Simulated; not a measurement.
# Band structure of Zr₂CO₂ MXene bilayer in an electric field

Zr₂CO₂ MXene bilayer; a = 3.313 Å in the plane. Calculated with the LDA functional (a plane-wave cutoff of 420 eV and 18 × 18 × 1 k-points). The field stands at right angles to the layer. Each panel has its zero at its own valence-band top.

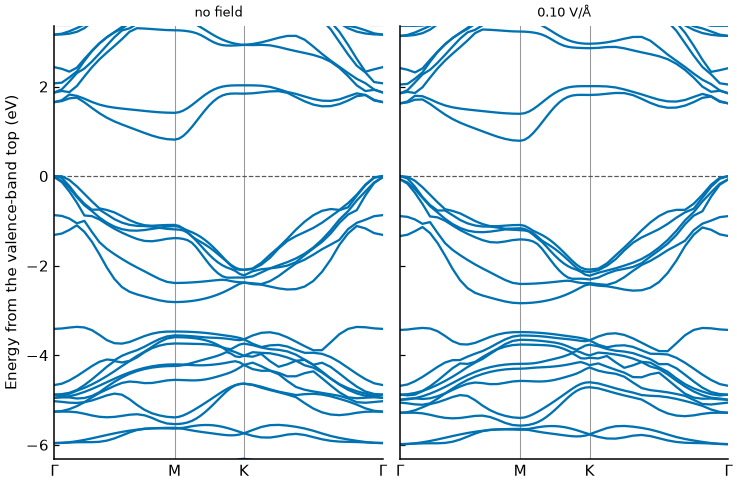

| field | gap on the path (eV) | smallest vertical gap (eV) | valence top | conduction bottom |
| --- | --- | --- | --- | --- |
| no field | 0.81 | 1.65 | Γ | M |
| 0.10 V/Å | 0.79 | 1.62 | Γ | M |

The gap on this path is largest with no field, 0.81 eV, and smallest with 0.10 V/Å, 0.79 eV. Gaps from LDA tend to fall short of measured ones, often by a third or more.

Run times and hardware (LDA, Zr2CO2, 10 atoms, k-mesh 18×18×1, cutoff 420 eV), all on 4 threads of AMD EPYC 9R14 (Zen 4), shared host:

| run | wall time |
| --- | --- |
| SCF, bands and DOS | 32 s |
| SCF and bands | 19 s |
